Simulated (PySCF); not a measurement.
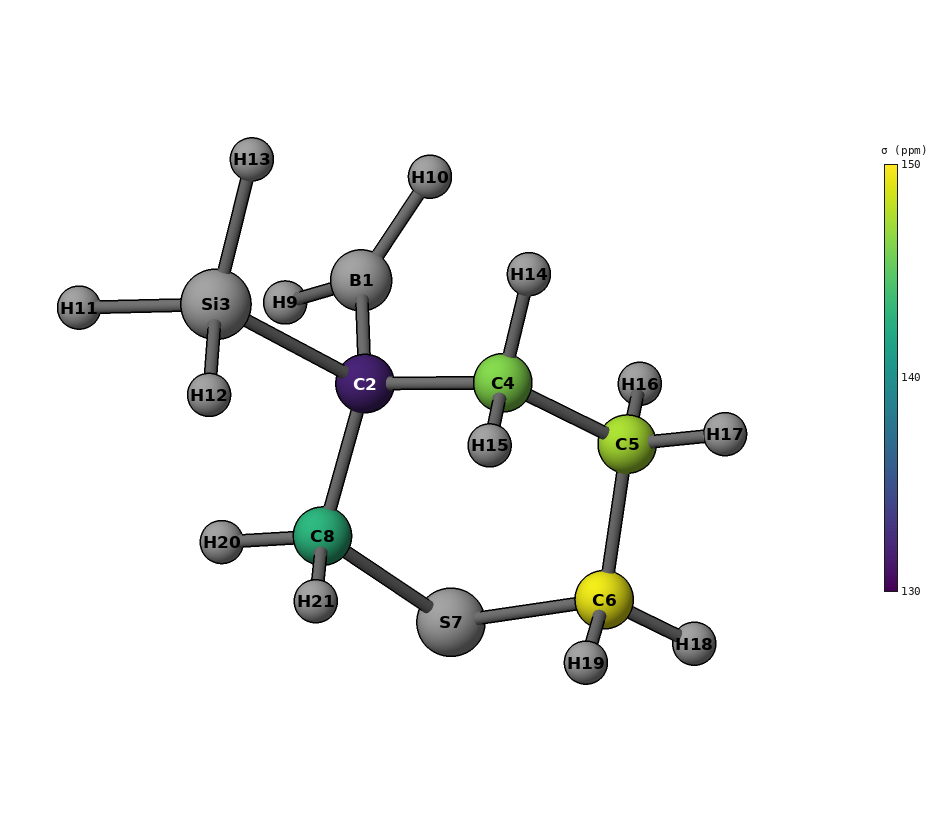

Atoms are coloured by their isotropic NMR shieldings (C only, the others grey). The computed structure is the end point of a GFN2-xTB optimisation. No frequency run is at hand to confirm it as a minimum. Level of theory: GIAO PBE0/pcSseg-1 NMR shielding, non-relativistic, gas phase (PySCF 2.14.0).

Give the isotropic NMR shieldings of the C atoms atom by atom.

| atom | σ (ppm) |
| --- | --- |
| C2 | 132.0 |
| C4 | 146.2 |
| C5 | 147.4 |
| C6 | 149.3 |
| C8 | 143.0 |

The geometry is semi-empirical. Around B, Si such bond lengths and angles can be off by a tenth of an ångström or more and by several degrees, and values that hang on the shape move with them.

The PBE0/pcSseg-1 NMR shielding run behind this (21 atoms in its input) took 66 s of wall time on one thread of Arm Neoverse V1, with a peak memory of 0.96 GiB. The host was shared, so the time is rough.
